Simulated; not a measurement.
# Neighbours in BeSe, shell by shell

BeSe, cubic, space group Pm3̄m (No. 221); a = 3.070 Å. Cell and atoms were relaxed with PBEsol.

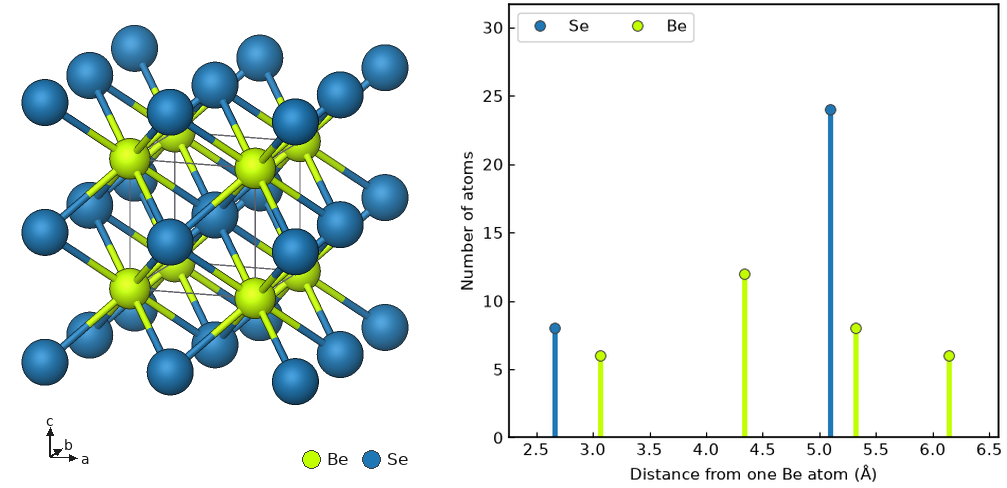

Counting outward from one Be, the atoms come in shells: 8 Se at 2.66 Å, 6 Be at 3.07 Å, 12 Be at 4.34 Å and 24 Se at 5.09 Å. A pair distribution function has its peaks at these distances, each broadened by the atoms' motion. The nearest other Be atoms lie 3.07 Å away, 1.15 times as far as the first shell.

| distance (Å) | element | atoms |
| --- | --- | --- |
| 2.658 | Se | 8 |
| 3.070 | Be | 6 |
| 4.341 | Be | 12 |
| 5.090 | Se | 24 |
| 5.317 | Be | 8 |
| 6.139 | Be | 6 |

This arrangement was built for the calculation; it isn't taken from a measured crystal.

Cost of the run (cell relaxation, PBEsol, BeSe, 2 atoms, k-mesh 14×14×14, cutoff 420 eV): 2.5 s of wall time on 4 threads of Intel Xeon Platinum 8488C (Sapphire Rapids), shared host.
